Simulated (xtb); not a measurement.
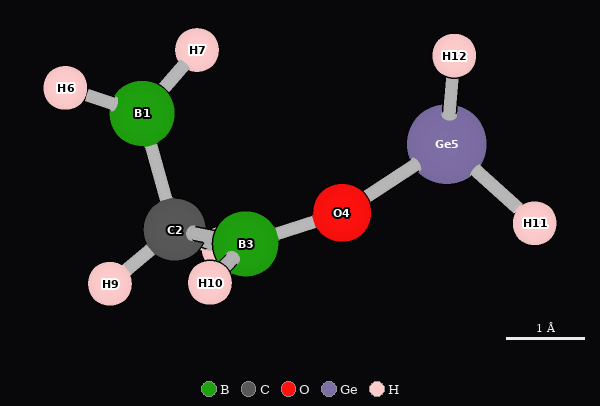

Figure 1. The input geometry (ball-and-stick view, seen at a tilt; atoms are numbered from 1 in the order of the input). Sticks mark near contacts. Bond lengths as drawn: B–C 1.56 to 1.61 Å, B–H 1.17 to 1.18 Å, B–O 1.30 Å, C–H 1.09 Å, Ge–H 1.59 to 1.60 Å and Ge–O 1.79 Å.

## CH$_{7}$B$_{2}$GeO: geometry relaxation (part 1 of 4)

The run: geometry relaxation of CH$_{7}$B$_{2}$GeO, multiplicity 2, SMILES BCB[O][GeH2]. Method and program: GFN2-xTB (xtb 6.7.1).

The geometry comes from this level: GFN2-xTB.

Input (struc.tmol):
```
$coord
     -1.102088275882      3.168711663034      1.135215174846  b
     -0.038399234852      0.842761159799      2.582121776689  c
      1.890179658896     -0.439644782894      0.596340873148  b
      1.099499351091     -1.840593245386     -1.271521120216  o
     -1.477709137674     -3.037111135715     -3.099283125215  ge
     -0.119922019869      5.141151100134      1.297221395511  h
     -2.844415762787      2.926864513604     -0.212594189020  h
     -1.487724686134     -0.559717980853      3.000582729726  h
      0.973208954182      1.313775396362      4.306005536617  h
      4.081581662057     -0.097075231022      0.819026199674  h
     -0.272385123604     -5.775078625901     -3.499168070447  h
     -0.701825385425     -1.644080625686     -5.653966078574  h
$end
```

File input.inp:
```
$chrg 0
$spin 1
$end
```

Run on 1 thread of Intel Xeon @ 2.50GHz (Skylake/Cascade Lake), 189 GiB of memory available, shared host.

Command:
```bash
xtb struc.tmol -o vtight -I input.inp --gfn 2 | tee struc.out
```

What the program printed:
```
* xtb version 6.7.1
   ID    Z sym.   atoms
    1    5 b      1, 3
    2    6 c      2
    3    8 o      4
    4   32 ge     5
    5    1 h      6-12

           -------------------------------------------------
          |                Calculation Setup                |
           -------------------------------------------------

          program call               : xtb struc.tmol -o vtight -I input.inp --gfn 2
          coordinate file            : struc.tmol
          omp threads                :                     1

           -------------------------------------------------
          |                 G F N 2 - x T B                 |
           -------------------------------------------------

      * Hamiltonian:
        H0-scaling (s, p, d)           1.850000    2.230000    2.230000
        zeta-weighting                 0.500000
      * Dispersion:
        s8                             2.700000
        a1                             0.520000
        a2                             5.000000
        s9                             5.000000
      * Repulsion:
        kExp                           1.500000    1.000000
        rExp                           1.000000
      * Coulomb:
        alpha                          2.000000
        third order                    shell-resolved
        anisotropic                    true
        a3                             3.000000
        a5                             4.000000
        cn-shift                       1.200000
        cn-exp                         4.000000
        max-rad                        5.000000

          ...................................................
          :                      SETUP                      :
          :.................................................:
          :  # basis functions                  33          :
          :  # atomic orbitals                  32          :
          :  # shells                           18          :
          :  # electrons                        27          :
          :  max. iterations                   250          :
          :  Hamiltonian                  GFN2-xTB          :
          :  restarted?                      false          :
          :  GBSA solvation                  false          :
          :  PC potential                    false          :
          :  electronic temp.          300.0000000     K    :
          :  accuracy                    1.0000000          :
          :  -> integral cutoff          0.2500000E+02      :
          :  -> integral neglect         0.1000000E-07      :
          :  -> SCF convergence          0.1000000E-05 Eh   :
          :  -> wf. convergence          0.1000000E-03 e    :
          :  Broyden damping             0.4000000          :
          :  net charge                          0          :
          :  unpaired electrons                  1          :
          ...................................................

 iter      E             dE          RMSdq      gap      omega  full diag
   1    -13.4478287 -0.134478E+02  0.962E+00    3.62       0.0  T
   2    -12.5285378  0.919291E+00  0.134E+01    1.81       1.0  T
   3    -14.2621718 -0.173363E+01  0.718E+00    2.57       1.0  T
   4    -14.2644662 -0.229441E-02  0.490E+00    1.21       1.0  T
   5    -14.2502836  0.141826E-01  0.278E+00    1.94       1.0  T
   6    -14.3018680 -0.515844E-01  0.845E-01    2.18       1.0  T
   7    -14.3060419 -0.417388E-02  0.674E-01    2.42       1.0  T
   8    -14.3066109 -0.569003E-03  0.590E-01    2.48       1.0  T
   9    -14.3085848 -0.197396E-02  0.150E-01    2.87       1.0  T
  10    -14.3085933 -0.841529E-05  0.778E-02    2.92       1.0  T
  11    -14.3086111 -0.178138E-04  0.150E-02    2.88       1.9  T
  12    -14.3086122 -0.108096E-05  0.112E-02    2.89       2.6  T
  13    -14.3086131 -0.907922E-06  0.240E-03    2.88      12.0  T
  14    -14.3086130  0.417429E-07  0.266E-03    2.88      10.9  T
  15    -14.3086131 -0.470005E-07  0.684E-04    2.88      42.2  T
  16    -14.3086131 -0.951683E-09  0.524E-04    2.88      55.1  T

   *** convergence criteria satisfied after 16 iterations ***

         #    Occupation            Energy/Eh            Energy/eV
      -------------------------------------------------------------
         1        2.0000           -0.6868078             -18.6890
       ...           ...                  ...                  ...
         8        2.0000           -0.4753772             -12.9357
         9        2.0000           -0.4560564             -12.4099
        10        2.0000           -0.4300493             -11.7022
        11        2.0000           -0.4215209             -11.4702
        12        2.0000           -0.4150768             -11.2948
        13        2.0000           -0.3978133             -10.8251
        14        1.0000           -0.3549283              -9.6581 (HOMO)
        15                         -0.2489691              -6.7748 (LUMO)
        16                         -0.1883979              -5.1266
        17                         -0.1572897              -4.2801
        18                         -0.1408391              -3.8324
        19                         -0.0444430              -1.2094
       ...                                ...                  ...
        32                          0.9140122              24.8715
      -------------------------------------------------------------
                  HL-Gap            0.1059592 Eh            2.8833 eV
             Fermi-level           -0.3391598 Eh           -9.2290 eV

 SCC (total)                   0 d,  0 h,  0 min,  0.023 sec
 SCC setup                      ...        0 min,  0.000 sec (  1.790%)
 Dispersion                     ...        0 min,  0.000 sec (  0.595%)
 classical contributions        ...        0 min,  0.000 sec (  0.192%)
 integral evaluation            ...        0 min,  0.006 sec ( 27.527%)
 iterations                     ...        0 min,  0.011 sec ( 46.206%)
 molecular gradient             ...        0 min,  0.005 sec ( 22.398%)
 printout                       ...        0 min,  0.000 sec (  1.154%)

         :::::::::::::::::::::::::::::::::::::::::::::::::::::
         ::                     SUMMARY                     ::
         :::::::::::::::::::::::::::::::::::::::::::::::::::::
         :: total energy             -14.187296475246 Eh    ::
         :: gradient norm              0.000844391860 Eh/a0 ::
         :: HOMO-LUMO gap              2.883297427377 eV    ::
         ::.................................................::
         :: SCC energy               -14.308603279530 Eh    ::
         :: -> isotropic ES            0.050046277855 Eh    ::
         :: -> anisotropic ES          0.003558014385 Eh    ::
         :: -> anisotropic XC          0.001691945528 Eh    ::
         :: -> dispersion             -0.006927167390 Eh    ::
         :: repulsion energy           0.121306804284 Eh    ::
         :: add. restraining           0.000000000000 Eh    ::
         :: total charge              -0.000000000000 e     ::
         :::::::::::::::::::::::::::::::::::::::::::::::::::::

      -----------------------------------------------------------
     |                   =====================                   |
     |                        A N C O P T                        |
     |                   =====================                   |
     |               Approximate Normal Coordinate               |
     |                Rational Function Optimizer                |
      -----------------------------------------------------------
      -----------------------------------------------------------
     |                   =====================                   |
     |                        A N C O P T                        |
     |                   =====================                   |
     |               Approximate Normal Coordinate               |
     |                Rational Function Optimizer                |
      -----------------------------------------------------------

          ...................................................
          :                      SETUP                      :
          :.................................................:
          :   optimization level         verytight          :
          :   max. optcycles                   240          :
          :   ANC micro-cycles                  20          :
          :   degrees of freedom                30          :
          :.................................................:
          :   RF solver                   davidson          :
          :   write xtbopt.log                true          :
          :   linear?                        false          :
          :   energy convergence         0.1000000E-06 Eh   :
          :   grad. convergence          0.2000000E-03 Eh/α :
          :   maxmium RF displ.          1.0000000          :
          :   Hlow (freq-cutoff)         0.1000000E-01      :
          :   Hmax (freq-cutoff)         5.0000000          :
          :   S6 in model hess.         20.0000000          :
          ...................................................

generating ANC from exact Hessian ...
Using Lindh-Hessian (1995)
 Shifting diagonal of input Hessian by    1.0210880439403340E-002
 Lowest  eigenvalues of input Hessian
    0.010000    0.000000    0.000000    0.000000    0.000000    0.000000
    0.000000    0.010536    0.013187    0.014508    0.014735    0.015554
    0.019143    0.022648    0.026628    0.035625    0.040877    0.050167
 Highest eigenvalues
    0.727114    0.879349    1.000586    1.114443    1.131503    1.838964

........................................................................
.............................. CYCLE    1 ..............................
........................................................................

 iter      E             dE          RMSdq      gap      omega  full diag
   1    -14.3086131 -0.143086E+02  0.827E-05    2.88       0.0  T
   2    -14.3086131 -0.101910E-10  0.596E-05    2.88     484.1  T
   3    -14.3086131 -0.493650E-11  0.353E-05    2.88     818.3  T
     SCC iter.                  ...        0 min,  0.003 sec
     gradient                   ...        0 min,  0.005 sec
 * total energy  :   -14.1872965 Eh     change       -0.1210378E-08 Eh
   gradient norm :     0.0008434 Eh/α   predicted     0.0000000E+00 (-100.00%)
   displ. norm   :     0.0197242 α      lambda       -0.5156336E-05
   maximum displ.:     0.0107844 α      in ANC's #2, #9, #8, ...

........................................................................
.............................. CYCLE    2 ..............................
........................................................................

 iter      E             dE          RMSdq      gap      omega  full diag
   1    -14.3083520 -0.143084E+02  0.563E-02    2.89       0.0  T
   2    -14.3083521 -0.923493E-07  0.344E-02    2.89       1.0  T
   3    -14.3083483  0.385390E-05  0.206E-02    2.89       1.4  T
   4    -14.3083525 -0.423903E-05  0.309E-03    2.89       9.3  T
   5    -14.3083526 -0.625097E-07  0.123E-03    2.89      23.5  T
   6    -14.3083526 -0.488308E-08  0.406E-04    2.89      71.1  T
   7    -14.3083526 -0.157987E-09  0.168E-04    2.89     172.0  T
     SCC iter.                  ...        0 min,  0.006 sec
     gradient                   ...        0 min,  0.005 sec
 * total energy  :   -14.1872953 Eh     change        0.1164372E-05 Eh
   gradient norm :     0.0009567 Eh/α   predicted    -0.2577207E-05 (-321.34%)
   displ. norm   :     0.0146897 α      lambda       -0.5884437E-05
   maximum displ.:     0.0077099 α      in ANC's #2, #10, #5, ...

........................................................................
.............................. CYCLE    3 ..............................
........................................................................

 iter      E             dE          RMSdq      gap      omega  full diag
   1    -14.3082907 -0.143083E+02  0.357E-02    2.88       0.0  T
   2    -14.3082907 -0.430795E-07  0.216E-02    2.88       1.3  T
   3    -14.3082897  0.106687E-05  0.109E-02    2.88       2.6  T
   4    -14.3082908 -0.115231E-05  0.197E-03    2.88      14.6  T
   5    -14.3082908 -0.270932E-07  0.740E-04    2.88      39.0  T
   6    -14.3082908 -0.184352E-08  0.297E-04    2.88      97.1  T
     SCC iter.                  ...        0 min,  0.005 sec
     gradient                   ...        0 min,  0.005 sec
 * total energy  :   -14.1872997 Eh     change       -0.4429359E-05 Eh
   gradient norm :     0.0004203 Eh/α   predicted    -0.2941711E-05 ( -33.59%)
   displ. norm   :     0.0123449 α      lambda       -0.1248519E-05
   maximum displ.:     0.0085416 α      in ANC's #2, #5, #3, ...

........................................................................
.............................. CYCLE    4 ..............................
........................................................................

 iter      E             dE          RMSdq      gap      omega  full diag
   1    -14.3084234 -0.143084E+02  0.275E-02    2.88       0.0  T
   2    -14.3084234 -0.193632E-07  0.166E-02    2.88       1.7  T
   3    -14.3084230  0.465496E-06  0.677E-03    2.88       4.3  T
   4    -14.3084235 -0.498421E-06  0.938E-04    2.88      30.8  T
   5    -14.3084235 -0.571632E-08  0.275E-04    2.88     104.9  T
     SCC iter.                  ...        0 min,  0.004 sec
     gradient                   ...        0 min,  0.005 sec
 * total energy  :   -14.1873007 Eh     change       -0.9274444E-06 Eh
   gradient norm :     0.0002425 Eh/α   predicted    -0.6234341E-06 ( -32.78%)
   displ. norm   :     0.0186590 α      lambda       -0.1275209E-05
   maximum displ.:     0.0140175 α      in ANC's #2, #5, #1, ...

........................................................................
.............................. CYCLE    5 ..............................
........................................................................

 iter      E             dE          RMSdq      gap      omega  full diag
   1    -14.3085204 -0.143085E+02  0.327E-02    2.88       0.0  T
   2    -14.3085204 -0.716455E-08  0.194E-02    2.88       1.5  T
   3    -14.3085193  0.110661E-05  0.112E-02    2.89       2.6  T
   4    -14.3085205 -0.120812E-05  0.804E-04    2.88      35.9  T
   5    -14.3085205 -0.400522E-08  0.254E-04    2.88     113.6  T
   6    -14.3085205 -0.232548E-09  0.101E-04    2.88     284.8  T
     SCC iter.                  ...        0 min,  0.005 sec
     gradient                   ...        0 min,  0.005 sec
 * total energy  :   -14.1873018 Eh     change       -0.1168716E-05 Eh
   gradient norm :     0.0003441 Eh/α   predicted    -0.6370341E-06 ( -45.49%)
   displ. norm   :     0.0242060 α      lambda       -0.1342658E-05
   maximum displ.:     0.0178182 α      in ANC's #2, #1, #5, ...

........................................................................
.............................. CYCLE    6 ..............................
........................................................................

 iter      E             dE          RMSdq      gap      omega  full diag
   1    -14.3084784 -0.143085E+02  0.301E-02    2.88       0.0  T
   2    -14.3084784 -0.143449E-07  0.185E-02    2.88       1.6  T
   3    -14.3084784  0.155264E-07  0.135E-03    2.88      21.4  T
   4    -14.3084784 -0.185174E-07  0.449E-04    2.88      64.3  T
   5    -14.3084784 -0.803956E-09  0.221E-04    2.88     130.6  T
     SCC iter.                  ...        0 min,  0.004 sec
     gradient                   ...        0 min,  0.005 sec
 * total energy  :   -14.1873034 Eh     change       -0.1538306E-05 Eh
   gradient norm :     0.0002317 Eh/α   predicted    -0.6708515E-06 ( -56.39%)
   displ. norm   :     0.0325629 α      lambda       -0.1388815E-05
   maximum displ.:     0.0238043 α      in ANC's #2, #5, #1, ...

........................................................................
.............................. CYCLE    7 ..............................
........................................................................
```

The xtb run behind this (12 atoms in its input) needed 0.38 s of wall time on one thread of Intel Xeon at 2.5 GHz (Skylake/Cascade Lake). The machine was shared, so the time is rough.
